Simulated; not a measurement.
## Electronic structure of KI in real space

Input

```
crystal:
  lattice:
    - [4.2909468193, 0.0, 0.0]
    - [0.0, 4.2909468193, 0.0]
    - [0.0, 0.0, 4.2909468193]
  atoms:
    - { symbol: K, position: [0.0, 0.0, 0.0] }
    - { symbol: I, position: [0.5, 0.5, 0.5] }
kpoints:
  mp_grid: { grid: [4, 4, 4] }
hamiltonian:
  xc: lc_wpbe
scf:
  occupations: { method: fixed }
  n_extra_bands: 4
output:
  forces: true
  stress: true
  eigenvalues: true
  write_density: true
  write_potential: true
  elf: true
  volumetric_format: npy
```

Command:

```sh
dft run input.yaml --threads 2 --pin off --max-ram 2211MiB --backend cpu --events-out ev --progress --plain --runs-dir out
```

Below, planes, directions and counts refer to the conventional cell (a = 4.29 Å, b = 4.29 Å, c = 4.29 Å, α = 90.00°, β = 90.00°, γ = 90.00°).

Space group Pm-3m; started from the CsCl prototype, which need not be the ambient phase.

Theory: DFT, LC-wPBE, plane waves, PAW.

Core electrons are frozen (PAW), and the valence fields are smoothed inside the atomic spheres.

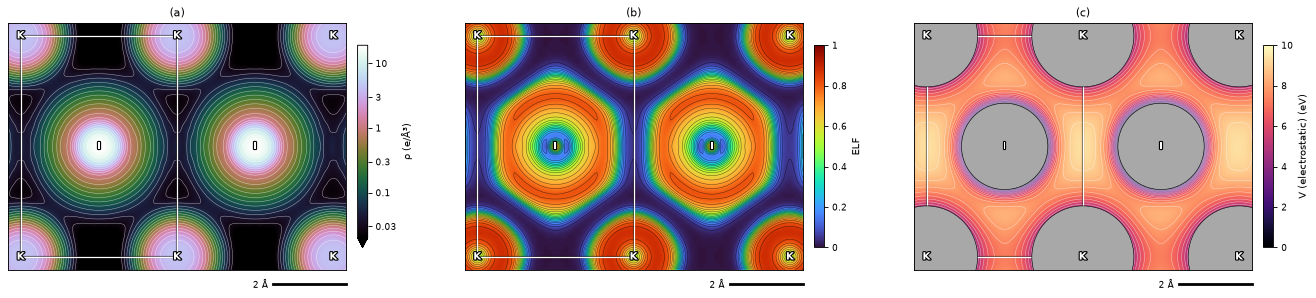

Figure 1. (a) valence pseudo-density; (b) ELF; (c) electrostatic potential energy of an electron on the (011) plane of the conventional cell. Grey discs cover the atomic cores in the potential map.

Describe what can be read from this map.

Answer.
- The plane passes through K and I nuclei.
- K–I (3.72 Å): ρ at the midpoint is about 0.06 e/Å³, with its minimum of 0.04 e/Å³ about 1.6 Å from K; the ELF peaks at about 0.80 in the valence shell of I, 1.4 Å from its nucleus, and drops to about 0 between the two atoms: a largely ionic contact.
- Between the atoms the lowest density in this plane is 0.008 e/Å³.
- The features right at K lie inside the PAW spheres, where the map follows smoothed inner orbitals and isn't to be read closely.
- Outside the cores the potential energy rises away from the atoms and is highest about 2.1 Å from the nearest atoms; its zero is arbitrary.

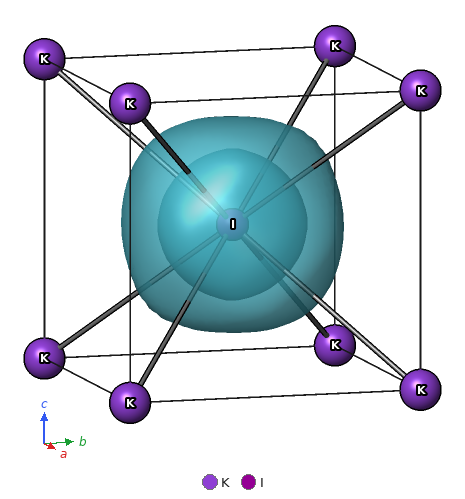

Figure 2. Isosurface of the electron localisation function at 0.7 (cyan), seen slightly off an axis. Core shells and regions of very low density are left out. Sticks mark near contacts.

Where are the electrons localised?

Answer. The ELF exceeds this value in one region wrapped around I (its valence shell), counted in one cell of 2 atoms. Any copies at cell faces, edges or corners count once.

Does the calculation give a band gap?

Answer. It is gapped, with a Kohn–Sham gap of 9.1 eV on the k-point mesh (the band edges may lie off the mesh, which would make the gap smaller).

The LC-wPBE single point behind this (2 atoms in its input) took 84 s on 2 threads (processor not recorded). The program was a development build.
